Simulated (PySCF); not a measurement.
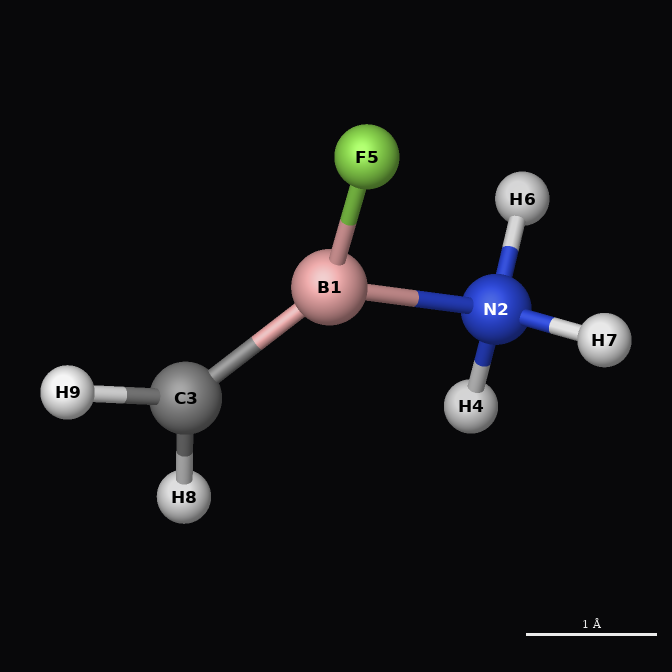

The view is orthographic, and the bar gives the scale. The computed structure is the end point of a PBE0-D4/def2-TZVP optimisation. No frequency run is at hand to confirm it as a minimum.

Reconstruct the coordinates (Å) as seen: x to the right, y up, z towards the viewer, origin at the mean of the atomic positions.

```xyz
9
CH5BFN
B   -0.22   0.34   0.49
N    1.06   0.17  -0.46
C   -1.33  -0.51   0.27
H    0.87  -0.57  -1.11
F    0.06   1.35   1.36
H    1.26   1.02  -0.97
H    1.89  -0.06   0.08
H   -1.35  -1.27  -0.51
H   -2.24  -0.47   0.86
```

Time and hardware: the PBE0-D4/def2-TZVP run behind this (9 atoms in its input) took 3.5 min of wall time on 4 threads of virtual AMD Turin. The host was shared with other jobs.
